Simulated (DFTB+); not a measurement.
# C₅H₆ (charge +1): geometry relaxation

The run: geometry relaxation of C₅H₆, charge +1, multiplicity 2. Method and program: DFTB2, R-SCC (DFTB+ 25.1).

The geometry comes from this level: GFN2-xTB.

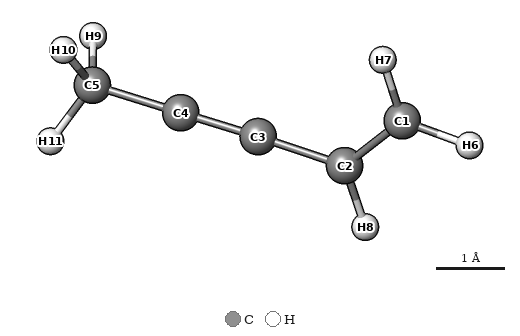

**Figure 1.** The starting structure (ball-and-stick view, seen at a tilt; atoms are numbered from 1 in the order of the input).

### Input (dftb_in.hsd)
```
# DFTB2 geometry optimisation
Geometry = xyzFormat {
  <<< "input.xyz"
}
Driver = GeometryOptimisation {
  Optimiser = Rational {}
  MaxSteps = 100
  Convergence = {
    GradElem = 0.001
  }
  AppendGeometries = Yes
}
Hamiltonian = DFTB {
  SCC = Yes
  SlaterKosterFiles = Type2FileNames {
    Prefix = "slakos/"
    Separator = ""
    Suffix = ".spl"
    LowerCaseTypeName = Yes
  }
  MaxAngularMomentum = {
    C = "p"
    H = "s"
  }
  Charge = 1
  Filling = Fermi {
    Temperature [K] = 300
  }
  SpinPolarisation = Colinear {
    UnpairedElectrons = 1
  }
  SpinConstants = {
    ShellResolvedSpin = No
    C = 0.0
    H = 0.0
  }
}
Analysis = {
  PrintForces = Yes
}
Options = {
  WriteResultsTag = Yes
}
ParserOptions = {
  ParserVersion = 14
}
```

### File input.xyz
```
11

C     -1.789700    -0.789760     1.584800
C     -0.944490    -1.212150     0.599160
C     -0.070040    -0.363520    -0.046100
C      0.724940     0.361450    -0.642630
C      1.619990     1.201910    -1.322360
H     -2.461630    -1.481210     2.069740
H     -1.815950     0.240970     1.907240
H     -0.935110    -2.251360     0.284590
H      2.550930     1.278670    -0.739080
H      1.230230     2.221940    -1.396380
H      1.890840     0.793070    -2.298980
```

Run on 1 thread of AMD EPYC (Zen 3), 24 GiB of memory available, shared host.

Launched with:
```bash
dftb+ > dftb.out
```

### What the program printed
```
|  DFTB+ development version (commit: a23bfb2)

Reading input file 'dftb_in.hsd'
Parser version: 14

--------------------------------------------------------------------------------
Reading SK-files:
./slakos/cc.spl
./slakos/ch.spl
./slakos/hh.spl
Done.

Processed input in HSD format written to 'dftb_pin.hsd'

Starting initialization...
--------------------------------------------------------------------------------
WARNING!
-> Dipole printed for a charged system : origin dependent quantity
OpenMP threads:              1
Chosen random seed:          197222842
Current stacksize:           unlimited
Mode:                        Geometry optimisation relaxation
Self consistent charges:     Yes
SCC-tolerance:                 0.100000E-04
Max. scc iterations:                    100
Shell resolved Hubbard:      No
Spin polarisation:           Yes
Nr. of up electrons:            13.000000
Nr. of down electrons:          12.000000
Periodic boundaries:         No
Electronic solver:           Relatively robust
Mixer:                       Broyden mixer
Mixing parameter:                  0.200000
Nr. of chrg. vec. in memory:            100
Max. SCC-cycles:                        100
Max. nr. of geometry steps:             100
Electronic temperature:              0.950045E-03 H      0.258520E-01 eV
Initial charges:             Set automatically (system chrg:   0.100E+01)
Included shells:             C:  s, p
                             H:  s
Spin coupling constants:     C   1(s)-1(s):   0.000000E+00
                             C   1(s)-2(p):   0.000000E+00
                             C   2(p)-1(s):   0.000000E+00
                             C   2(p)-2(p):   0.000000E+00
                             H   1(s)-1(s):   0.000000E+00
Extra options:
                             Mulliken analysis
                             Force calculation
Force type                   original

--------------------------------------------------------------------------------

***  Geometry step: 0

 iSCC Total electronic   Diff electronic      SCC error
    1   -0.10783943E+02    0.00000000E+00    0.53142572E+00
    2   -0.10747910E+02   -0.10783943E+02    0.30622014E+00
    3   -0.10795159E+02    0.36032452E-01    0.98400302E-01
    4   -0.10799847E+02   -0.47248655E-01    0.27094441E-01
    5   -0.10800634E+02   -0.46876196E-02    0.19707455E-01
    6   -0.10800669E+02   -0.78749539E-03    0.38885377E-02
    7   -0.10800671E+02   -0.35006147E-04    0.23345591E-02
    8   -0.10800672E+02   -0.20517493E-05    0.15915770E-02
    9   -0.10800672E+02   -0.95705423E-06    0.12751503E-02
   10   -0.10800673E+02   -0.13536089E-06    0.29448957E-03
   11   -0.10800673E+02   -0.12191490E-06    0.18492720E-03
   12   -0.10800673E+02   -0.52258429E-08    0.11252148E-04
   13   -0.10800673E+02    0.11683632E-09    0.99660187E-06

Total Energy:                      -10.4189594068 H         -283.5143 eV
Extrapolated to 0K:                -10.4189601883 H         -283.5143 eV
Total Mermin free energy:          -10.4189609698 H         -283.5144 eV
Force related energy:              -10.4189609698 H         -283.5144 eV

total energy  -1.0418961E+01 H       energy change -1.0418961E+01 H
gradient norm  3.4018412E-02 H/a0    max. gradient  1.4075702E-02 H/a0
step length    0.0000000E+00 a0      max. step      0.0000000E+00 a0

--------------------------------------------------------------------------------

***  Geometry step: 1

 iSCC Total electronic   Diff electronic      SCC error
    1   -0.10790368E+02    0.00000000E+00    0.42342407E-02
    2   -0.10790374E+02    0.10304562E-01    0.25707421E-02
    3   -0.10790374E+02   -0.59706751E-05    0.20742375E-02
    4   -0.10790375E+02   -0.49567632E-06    0.19199812E-03
    5   -0.10790375E+02   -0.72222633E-07    0.42977767E-04
    6   -0.10790375E+02   -0.71516109E-08    0.16202203E-04
    7   -0.10790375E+02    0.28361313E-09    0.53597504E-05

Total Energy:                      -10.4199176635 H         -283.5404 eV
Extrapolated to 0K:                -10.4199183766 H         -283.5404 eV
Total Mermin free energy:          -10.4199190897 H         -283.5404 eV
Force related energy:              -10.4199190897 H         -283.5404 eV

total energy  -1.0419919E+01 H       energy change -9.5811988E-04 H
gradient norm  2.4152597E-02 H/a0    max. gradient  1.1373461E-02 H/a0
step length    3.4018412E-02 a0      max. step      1.4075702E-02 a0

--------------------------------------------------------------------------------

***  Geometry step: 2

 iSCC Total electronic   Diff electronic      SCC error
    1   -0.10764049E+02    0.00000000E+00    0.60494344E-02
    2   -0.10764054E+02    0.26325482E-01    0.44245111E-02
    3   -0.10764054E+02   -0.47679816E-05    0.26153967E-02
    4   -0.10764054E+02    0.57896692E-08    0.34309992E-03
    5   -0.10764054E+02   -0.53768387E-06    0.84585284E-04
    6   -0.10764054E+02   -0.22394433E-07    0.25838903E-04
    7   -0.10764054E+02    0.46026472E-09    0.12706204E-04
    8   -0.10764054E+02    0.42321702E-09    0.11207667E-05

Total Energy:                      -10.4211114289 H         -283.5729 eV
Extrapolated to 0K:                -10.4211122255 H         -283.5729 eV
Total Mermin free energy:          -10.4211130220 H         -283.5729 eV
Force related energy:              -10.4211130220 H         -283.5729 eV

total energy  -1.0421113E+01 H       energy change -1.1939324E-03 H
gradient norm  1.2061764E-02 H/a0    max. gradient  4.5570490E-03 H/a0
step length    8.9415073E-02 a0      max. step      4.0182988E-02 a0

--------------------------------------------------------------------------------

***  Geometry step: 3

 iSCC Total electronic   Diff electronic      SCC error
    1   -0.10758103E+02    0.00000000E+00    0.32135624E-02
    2   -0.10758103E+02    0.59516492E-02    0.20722254E-02
    3   -0.10758103E+02   -0.52970431E-06    0.53578907E-03
    4   -0.10758103E+02   -0.26853467E-07    0.17212958E-03
    5   -0.10758103E+02   -0.36367425E-07    0.23884907E-04
    6   -0.10758103E+02   -0.98318278E-08    0.84686719E-05

Total Energy:                      -10.4212443319 H         -283.5765 eV
Extrapolated to 0K:                -10.4212450943 H         -283.5765 eV
Total Mermin free energy:          -10.4212458566 H         -283.5765 eV
Force related energy:              -10.4212458566 H         -283.5765 eV

total energy  -1.0421246E+01 H       energy change -1.3283460E-04 H
gradient norm  8.5701025E-03 H/a0    max. gradient  2.5764013E-03 H/a0
step length    2.2106670E-02 a0      max. step      1.1493916E-02 a0

--------------------------------------------------------------------------------

***  Geometry step: 4

 iSCC Total electronic   Diff electronic      SCC error
    1   -0.10756237E+02    0.00000000E+00    0.21383995E-02
    2   -0.10756237E+02    0.18665927E-02    0.13506777E-02
    3   -0.10756237E+02   -0.35919403E-06    0.44646868E-03
    4   -0.10756237E+02   -0.10027151E-07    0.13264091E-03
    5   -0.10756237E+02   -0.23756368E-07    0.10530463E-04
    6   -0.10756237E+02   -0.33798795E-08    0.52591746E-05

Total Energy:                      -10.4213245615 H         -283.5787 eV
Extrapolated to 0K:                -10.4213253282 H         -283.5787 eV
Total Mermin free energy:          -10.4213260949 H         -283.5787 eV
Force related energy:              -10.4213260949 H         -283.5787 eV

total energy  -1.0421326E+01 H       energy change -8.0238231E-05 H
gradient norm  8.2662541E-03 H/a0    max. gradient  2.7644611E-03 H/a0
step length    2.1208481E-02 a0      max. step      9.5221758E-03 a0

--------------------------------------------------------------------------------

***  Geometry step: 5

 iSCC Total electronic   Diff electronic      SCC error
    1   -0.10753415E+02    0.00000000E+00    0.24932223E-02
    2   -0.10753418E+02    0.28222533E-02    0.10373342E-02
    3   -0.10753418E+02   -0.32322316E-05    0.37190769E-03
    4   -0.10753418E+02   -0.29763422E-06    0.61804042E-04
    5   -0.10753418E+02   -0.45550017E-08    0.19300329E-04
    6   -0.10753418E+02   -0.34956216E-09    0.76240718E-05

Total Energy:                      -10.4213823126 H         -283.5802 eV
Extrapolated to 0K:                -10.4213831478 H         -283.5803 eV
Total Mermin free energy:          -10.4213839830 H         -283.5803 eV
Force related energy:              -10.4213839830 H         -283.5803 eV

total energy  -1.0421384E+01 H       energy change -5.7888103E-05 H
gradient norm  9.1203433E-03 H/a0    max. gradient  2.9408389E-03 H/a0
step length    2.0037416E-02 a0      max. step      7.2720132E-03 a0

--------------------------------------------------------------------------------

***  Geometry step: 6

 iSCC Total electronic   Diff electronic      SCC error
    1   -0.10754188E+02    0.00000000E+00    0.40261725E-03
    2   -0.10754188E+02   -0.76952112E-03    0.25329902E-03
    3   -0.10754188E+02   -0.15136375E-06    0.14041692E-03
    4   -0.10754188E+02   -0.61259902E-07    0.79515827E-04
    5   -0.10754188E+02   -0.10241425E-08    0.29625214E-04
    6   -0.10754188E+02    0.12212400E-08    0.37319921E-05

Total Energy:                      -10.4214565203 H         -283.5823 eV
Extrapolated to 0K:                -10.4214573667 H         -283.5823 eV
Total Mermin free energy:          -10.4214582132 H         -283.5823 eV
Force related energy:              -10.4214582132 H         -283.5823 eV

total energy  -1.0421458E+01 H       energy change -7.4230187E-05 H
gradient norm  7.3578865E-03 H/a0    max. gradient  2.7862058E-03 H/a0
step length    1.8346737E-02 a0      max. step      8.4156056E-03 a0

--------------------------------------------------------------------------------

***  Geometry step: 7

 iSCC Total electronic   Diff electronic      SCC error
    1   -0.10754927E+02    0.00000000E+00    0.21254000E-02
    2   -0.10754928E+02   -0.73909508E-03    0.15072784E-02
    3   -0.10754929E+02   -0.12325534E-05    0.50545938E-03
    4   -0.10754929E+02   -0.45736100E-06    0.15785419E-03
    5   -0.10754929E+02   -0.60398833E-08    0.37913382E-04
    6   -0.10754929E+02   -0.64852177E-08    0.88951300E-05

Total Energy:                      -10.4215664640 H         -283.5853 eV
Extrapolated to 0K:                -10.4215673758 H         -283.5853 eV
Total Mermin free energy:          -10.4215682875 H         -283.5853 eV
Force related energy:              -10.4215682875 H         -283.5853 eV

total energy  -1.0421568E+01 H       energy change -1.1007435E-04 H
gradient norm  3.6719158E-03 H/a0    max. gradient  1.3106974E-03 H/a0
step length    4.5738301E-02 a0      max. step      2.1555054E-02 a0

--------------------------------------------------------------------------------

***  Geometry step: 8

 iSCC Total electronic   Diff electronic      SCC error
    1   -0.10754321E+02    0.00000000E+00    0.76613329E-03
    2   -0.10754321E+02    0.60813878E-03    0.62245390E-03
    3   -0.10754321E+02   -0.40441309E-07    0.17953816E-03
    4   -0.10754321E+02   -0.81489429E-08    0.44244133E-04
    5   -0.10754321E+02   -0.60080900E-08    0.12380063E-04
    6   -0.10754321E+02    0.56099303E-09    0.16332502E-05

Total Energy:                      -10.4215783820 H         -283.5856 eV
Extrapolated to 0K:                -10.4215793063 H         -283.5856 eV
Total Mermin free energy:          -10.4215802306 H         -283.5856 eV
Force related energy:              -10.4215802306 H         -283.5856 eV

total energy  -1.0421580E+01 H       energy change -1.1943115E-05 H
gradient norm  2.0457480E-03 H/a0    max. gradient  7.3069153E-04 H/a0
step length    9.0601816E-03 a0      max. step      4.0588270E-03 a0

Geometry converged

--------------------------------------------------------------------------------
--------------------------------------------------------------------------------
SCC                                    +       0.07 ( 84.4%)       0.10 ( 89.7%)
Post-SCC processing                    +       0.01 ( 12.3%)       0.01 (  8.5%)
--------------------------------------------------------------------------------
Missing                                +       0.00 (  3.3%)       0.00 (  1.7%)
Total                                  =       0.08 (100.0%)       0.12 (100.0%)
--------------------------------------------------------------------------------
```

### Trajectory as extended XYZ (Å, eV, eV/Å), 9 frames, from step=0 to step=8
```
11
Properties=species:S:1:pos:R:3 step=0 energy=-283.51437
C    -1.7897   -0.7898    1.5848
C    -0.9445   -1.2122    0.5992
C    -0.0700   -0.3635   -0.0461
C     0.7249    0.3614   -0.6426
C     1.6200    1.2019   -1.3224
H    -2.4616   -1.4812    2.0697
H    -1.8159    0.2410    1.9072
H    -0.9351   -2.2514    0.2846
H     2.5509    1.2787   -0.7391
H     1.2302    2.2219   -1.3964
H     1.8908    0.7931   -2.2990
11
Properties=species:S:1:pos:R:3 step=1 energy=-283.54044
C    -1.7926   -0.7881    1.5881
C    -0.9465   -1.2183    0.5994
C    -0.0720   -0.3634   -0.0438
C     0.7259    0.3621   -0.6438
C     1.6274    1.2084   -1.3269
H    -2.4649   -1.4850    2.0720
H    -1.8158    0.2461    1.9086
H    -0.9356   -2.2577    0.2833
H     2.5537    1.2787   -0.7374
H     1.2291    2.2246   -1.3975
H     1.8913    0.7927   -2.3021
11
Properties=species:S:1:pos:R:3 step=2 energy=-283.57293
C    -1.7991   -0.7873    1.5945
C    -0.9551   -1.2315    0.6043
C    -0.0742   -0.3602   -0.0398
C     0.7300    0.3652   -0.6483
C     1.6425    1.2208   -1.3348
H    -2.4748   -1.4952    2.0793
H    -1.8152    0.2612    1.9126
H    -0.9378   -2.2789    0.2795
H     2.5641    1.2793   -0.7319
H     1.2259    2.2343   -1.4021
H     1.8937    0.7923   -2.3131
11
Properties=species:S:1:pos:R:3 step=3 energy=-283.57655
C    -1.8021   -0.7877    1.5974
C    -0.9547   -1.2324    0.6036
C    -0.0748   -0.3595   -0.0387
C     0.7306    0.3655   -0.6492
C     1.6436    1.2215   -1.3351
H    -2.4776   -1.4970    2.0816
H    -1.8150    0.2634    1.9131
H    -0.9391   -2.2850    0.2791
H     2.5683    1.2801   -0.7306
H     1.2258    2.2376   -1.4044
H     1.8951    0.7934   -2.3167
11
Properties=species:S:1:pos:R:3 step=4 energy=-283.57873
C    -1.8038   -0.7893    1.5984
C    -0.9552   -1.2325    0.6041
C    -0.0742   -0.3577   -0.0385
C     0.7299    0.3644   -0.6493
C     1.6437    1.2212   -1.3347
H    -2.4809   -1.4981    2.0846
H    -1.8149    0.2639    1.9132
H    -0.9410   -2.2901    0.2798
H     2.5727    1.2814   -0.7301
H     1.2267    2.2407   -1.4075
H     1.8970    0.7961   -2.3202
11
Properties=species:S:1:pos:R:3 step=5 energy=-283.58031
C    -1.8047   -0.7913    1.5985
C    -0.9554   -1.2322    0.6044
C    -0.0755   -0.3579   -0.0369
C     0.7308    0.3646   -0.6504
C     1.6429    1.2200   -1.3335
H    -2.4839   -1.4983    2.0876
H    -1.8149    0.2622    1.9129
H    -0.9433   -2.2928    0.2815
H     2.5763    1.2829   -0.7306
H     1.2287    2.2428   -1.4110
H     1.8990    0.7999   -2.3226
11
Properties=species:S:1:pos:R:3 step=6 energy=-283.58233
C    -1.8055   -0.7935    1.5986
C    -0.9558   -1.2330    0.6045
C    -0.0758   -0.3574   -0.0362
C     0.7302    0.3635   -0.6505
C     1.6430    1.2196   -1.3328
H    -2.4861   -1.4974    2.0900
H    -1.8151    0.2590    1.9123
H    -0.9456   -2.2930    0.2839
H     2.5785    1.2844   -0.7322
H     1.2315    2.2433   -1.4142
H     1.9008    0.8044   -2.3236
11
Properties=species:S:1:pos:R:3 step=7 energy=-283.58532
C    -1.8077   -0.7991    1.5988
C    -0.9578   -1.2359    0.6057
C    -0.0773   -0.3570   -0.0338
C     0.7295    0.3611   -0.6511
C     1.6452    1.2204   -1.3326
H    -2.4914   -1.4951    2.0959
H    -1.8158    0.2510    1.9110
H    -0.9510   -2.2930    0.2900
H     2.5822    1.2879   -0.7370
H     1.2389    2.2435   -1.4219
H     1.9052    0.8158   -2.3250
11
Properties=species:S:1:pos:R:3 step=8 energy=-283.58564
C    -1.8087   -0.8000    1.5994
C    -0.9584   -1.2367    0.6062
C    -0.0776   -0.3571   -0.0335
C     0.7299    0.3610   -0.6516
C     1.6463    1.2212   -1.3331
H    -2.4924   -1.4950    2.0970
H    -1.8160    0.2498    1.9110
H    -0.9520   -2.2935    0.2910
H     2.5823    1.2885   -0.7383
H     1.2403    2.2433   -1.4230
H     1.9062    0.8179   -2.3251
```

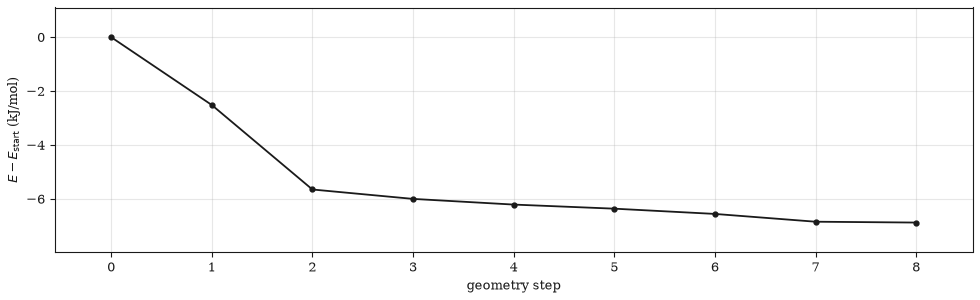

**Figure 2.** Progress of the relaxation, step by step (steps are counted from 0).

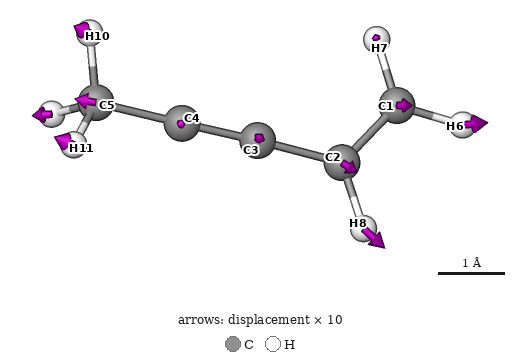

**Figure 3.** The starting structure with the displacements as pink arrows, magnified 10 times (ball-and-stick view, seen at a tilt). The two geometries are laid on each other by the best rigid fit. Over 8 geometry steps the energy falls by 6.88 kJ/mol. The atom that moves furthest after the best rigid fit is H8 (0.046 Å). Largest moves by element: H 0.046 Å, C 0.034 Å. Distances before and after: C4–C5 1.403 → 1.430 Å, C2–C3 1.379 → 1.400 Å, C2–H8 1.086 → 1.103 Å, C1–H6 1.079 → 1.095 Å. (Atoms are counted from 1 in the order of the input.)

### Key numbers

```json
{"quantity": "outcome", "value": "converged"}
{"quantity": "Mermin free energy", "value": "−10.421580 hartree"}
{"quantity": "basis functions", "value": "26"}
{"quantity": "largest force", "value": "0.049 eV/Å"}
{"quantity": "peak memory", "value": "0.071 GiB"}
```

### Remarks

Settings noted for this run: optimiser. Further notes kept with the run: no spin polarisation.

Cost: the DFTB+ run behind this (11 atoms in its input) took 0.18 s (wall time) on one thread of AMD EPYC 7B13 (Zen 3). The machine was shared with other jobs, which can slow a run.
